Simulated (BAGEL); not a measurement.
# UHF/3-21G (density fitting with qzvpp-jkfit) run of SiNH2Cl2 (SMILES [NH][SiH](Cl)Cl)

Aim: the vertical electron affinity of SiNH2Cl2 at UHF/3-21G (density fitting with qzvpp-jkfit), from 2 runs. 

Program for the calculation: BAGEL 1.2.2.

7 further runs of the same task are left out: 4 that didn't finish, 3 set aside as unsound or not needed.

### 1 The structure to begin with

SiNH2Cl2 has 6 atoms, charge 0, and is taken as a doublet. As SMILES, `[NH][SiH](Cl)Cl`. The shape is that of a PBE0-D4/def2-TZVP optimisation. This is one conformer, not always the lowest.

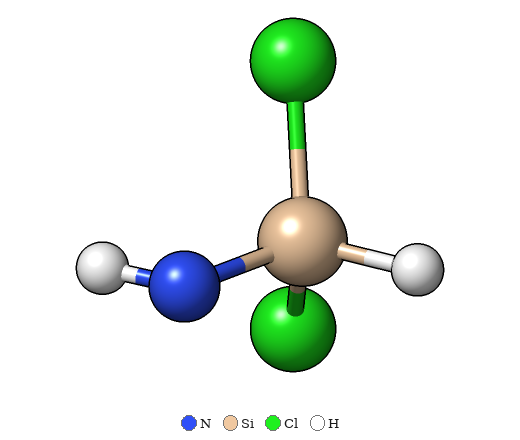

Viewed from a chosen angle; nitrogen blue, silicon light orange, chlorine green, hydrogen white.

### 2 A single-point energy at UHF/3-21G (density fitting with qzvpp-jkfit)

job.json reads:

```json
{ "bagel": [

{
  "title": "molecule",
  "basis": "3-21g",
  "df_basis": "qzvpp-jkfit",
  "angstrom": true,
  "geometry": [
    { "atom": "N", "xyz": [       1.403700,      -0.215500,      -0.163600 ] },
    { "atom": "Si", "xyz": [      -0.241000,       0.041900,       0.320800 ] },
    { "atom": "Cl", "xyz": [      -0.912300,       1.791200,      -0.492500 ] },
    { "atom": "Cl", "xyz": [      -1.382400,      -1.527300,      -0.317200 ] },
    { "atom": "H", "xyz": [       1.520600,      -0.288300,      -1.176900 ] },
    { "atom": "H", "xyz": [      -0.346400,       0.133900,       1.783200 ] }
  ]
},

{
  "title": "uhf",
  "nopen": 1
},

{
  "title": "print",
  "file": "orbitals.molden",
  "orbitals": true
}

]}
```

Command:

```sh
$ BAGEL_NUM_THREADS=1 BAGEL job.json > job.out
```

What it wrote:

```text
* using 1 threads per process

  ===============================================================
  ===============================================================

  *** Geometry ***

  { "atom" : "N", "xyz" : [      2.652609,     -0.407236,     -0.309159 ] },
  { "atom" : "Si", "xyz" : [     -0.455424,      0.079180,      0.606224 ] },
  { "atom" : "Cl", "xyz" : [     -1.723997,      3.384877,     -0.930690 ] },
  { "atom" : "Cl", "xyz" : [     -2.612357,     -2.886179,     -0.599421 ] },
  { "atom" : "H", "xyz" : [      2.873518,     -0.544808,     -2.224019 ] },
  { "atom" : "H", "xyz" : [     -0.654601,      0.253034,      3.369760 ] },

  Number of auxiliary basis functions:      497

  Since a DF basis is specified, we compute 2- and 3-index integrals:
    o Being stored without compression. Storage requirement is 0.011 GB

  Number of basis functions:       52
  Number of electrons      :       57

    * METHOD: MOLECULE                             0.18

  *** Open-shell HF ***

  === Nuclear Repulsion ===
   264.8061875089

      * DIIS with orbital gradients will be used.

  === UHF iteration (3-21g) ===
      0      -1257.24923479          0.02797142           0.11
      1      -1257.33052843          0.01065787           0.11
      2      -1257.34033387          0.00478069           0.11
      3      -1257.34205339          0.00061686           0.11
      4      -1257.34228680          0.00022966           0.10
      5      -1257.34232699          0.00006683           0.11
      6      -1257.34234385          0.00001515           0.11
      7      -1257.34234733          0.00000595           0.11
      8      -1257.34234855          0.00000276           0.11
      9      -1257.34234891          0.00000063           0.11
     10      -1257.34234893          0.00000015           0.11
     11      -1257.34234893          0.00000006           0.11
     12      -1257.34234893          0.00000004           0.11
     13      -1257.34234893          0.00000003           0.11
     14      -1257.34234893          0.00000003           0.11
     15      -1257.34234893          0.00000002           0.11
     16      -1257.34234893          0.00000002           0.11
     17      -1257.34234893          0.00000001           0.11
    * SCF iteration converged.

    * S^2 (UHF) is 0.7567

    * Permanent dipole moment:
           (   -0.418039,     0.060514,    -0.027144) a.u.

    * METHOD: UHF                                  2.10

    * METHOD: PRINT                                0.00

  ===============================================================
```

It took 2.5 s on 1 thread of Arm Neoverse V2, shared host; peak memory 0.088 GiB.

### 3 The singlet anion, same level

job.json reads:

```json
{ "bagel" : [

{
  "title" : "molecule",
  "basis" : "3-21g",
  "df_basis" : "qzvpp-jkfit",
  "angstrom" : true,
  "geometry" : [
    { "atom" : "N", "xyz" : [    1.403700,   -0.215500,   -0.163600 ] },
    { "atom" : "Si", "xyz" : [   -0.241000,    0.041900,    0.320800 ] },
    { "atom" : "Cl", "xyz" : [   -0.912300,    1.791200,   -0.492500 ] },
    { "atom" : "Cl", "xyz" : [   -1.382400,   -1.527300,   -0.317200 ] },
    { "atom" : "H", "xyz" : [    1.520600,   -0.288300,   -1.176900 ] },
    { "atom" : "H", "xyz" : [   -0.346400,    0.133900,    1.783200 ] }
  ]
},
{
  "title" : "hf",
  "charge" : -1
},
{
  "title" : "print",
  "file" : "orbitals.molden",
  "orbitals" : true
}

]}
```

Command:

```sh
$ BAGEL_NUM_THREADS=1 BAGEL job.json > job.out
```

What it wrote:

```text
* using 1 threads per process

  ===============================================================
  ===============================================================

  *** Geometry ***

  { "atom" : "N", "xyz" : [      2.652609,     -0.407236,     -0.309159 ] },
  { "atom" : "Si", "xyz" : [     -0.455424,      0.079180,      0.606224 ] },
  { "atom" : "Cl", "xyz" : [     -1.723997,      3.384877,     -0.930690 ] },
  { "atom" : "Cl", "xyz" : [     -2.612357,     -2.886179,     -0.599421 ] },
  { "atom" : "H", "xyz" : [      2.873518,     -0.544808,     -2.224019 ] },
  { "atom" : "H", "xyz" : [     -0.654601,      0.253034,      3.369760 ] },

  Number of auxiliary basis functions:      497

  Since a DF basis is specified, we compute 2- and 3-index integrals:
    o Being stored without compression. Storage requirement is 0.011 GB

  Number of basis functions:       52
  Number of electrons      :       57

    * METHOD: MOLECULE                             0.17

  *** RHF ***

  === Nuclear Repulsion ===
   264.8061875089

      * DIIS with orbital gradients will be used.

  === RHF iteration (3-21g) ===
      0      -1257.14414106          0.02839751           0.05
      1      -1257.23532227          0.02276184           0.05
      2      -1257.36377221          0.00173863           0.05
      3      -1257.36505431          0.00037221           0.05
      4      -1257.36518020          0.00010344           0.05
      5      -1257.36519097          0.00003532           0.05
      6      -1257.36519192          0.00000471           0.05
      7      -1257.36519194          0.00000122           0.05
      8      -1257.36519194          0.00000038           0.05
      9      -1257.36519194          0.00000016           0.05
     10      -1257.36519194          0.00000008           0.05
     11      -1257.36519194          0.00000003           0.05
     12      -1257.36519194          0.00000001           0.05
     13      -1257.36519194          0.00000000           0.05
    * SCF iteration converged.

    * Permanent dipole moment:
           (    1.514169,    -0.210746,     0.016140) a.u.

    * METHOD: HF                                   0.85

    * METHOD: PRINT                                0.00

  ===============================================================
```

Wall time 1.2 s (1 thread of Arm Neoverse V2, shared host); peak memory 0.088 GiB.

### 4 What came out

At UHF/3-21G (density fitting with qzvpp-jkfit):

| quantity | value |
| --- | --- |
| doublet SiNH2Cl2: total energy | -1257.34235 Eh |
| doublet SiNH2Cl2: dipole moment | 1.08 D |
| doublet SiNH2Cl2: ⟨S²⟩ | 0.757 |
| singlet anion: total energy | -1257.36519 Eh |
| singlet anion: HOMO energy | -3.04 eV |
| singlet anion: LUMO energy | 8.98 eV |
| singlet anion: HOMO–LUMO gap (to an unbound level, set by the basis) | 12.02 eV |
| vertical electron affinity (to the singlet anion) | 0.622 eV |

**Reading.** At fixed nuclei the extra electron is bound by 0.62 eV (60.0 kJ/mol). The basis has no diffuse functions, so the error can be as large as this value.
